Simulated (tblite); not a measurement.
Nudged elastic band, with input and output: C3H8Ge

System: C3H8Ge, SMILES C1[CH2][GeH2][CH2]1.
Method: GFN2-xTB climbing-image nudged elastic band, gas phase (tblite 0.8.0).

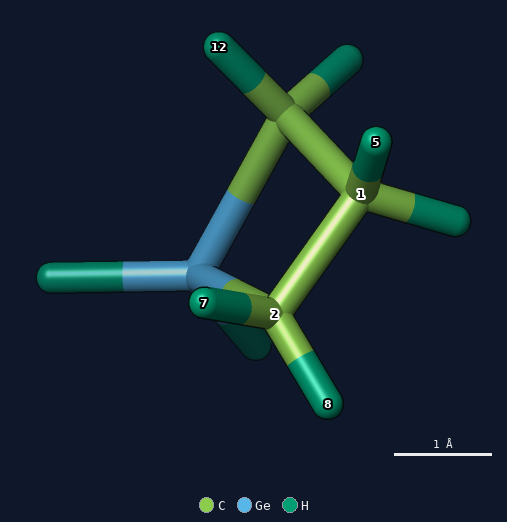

Figure 1. The structure (stick view, seen at a tilt; atoms are numbered from 1 in the order of the input). Sticks mark near contacts. Bond lengths as drawn: C–C 1.54 Å, C–Ge 1.99 Å, C–H 1.09 Å and Ge–H 1.51 Å.

## The input
```
{"job": {"xc": "GFN2-xTB", "basis": "xTB", "kind": "neb"}, "charge": 0, "multiplicity": 1}
C     -1.092215     0.146845     0.009010
C     -0.303070    -1.176248     0.021491
Ge     1.382438    -0.142888     0.241170
C      0.006549     1.161188    -0.361419
H     -1.942201     0.147653    -0.674457
H     -1.468457     0.360697     1.009604
H     -0.347648    -1.669351    -0.948797
H     -0.631964    -1.886425     0.776576
H      2.586513    -0.444832    -0.624628
H      1.883831     0.022014     1.655233
H     -0.099738     2.131466     0.118074
H      0.048984     1.318785    -1.438414
```

The first line tells a small driver script what to run in tblite; the rest is the geometry in Å.

Hardware: 1 CPU thread, shared host.

Launch command:
```bash
OMP_NUM_THREADS=1 python <driver script> task.json out
```

## Output
```
image   E - E0 / eV
  0       0.0000
  1       0.0090
  2       0.0211
  3       0.0256
  4       0.0192
  5       0.0076
  6       0.0000
```

## Key numbers

```tsv
quantity	value
outcome	converged
forward barrier	0.026 eV
wall time	0.71 s
peak memory	0.19 GiB
```

Hardware used: one thread of AMD EPYC 7R13. The machine was shared with other jobs.
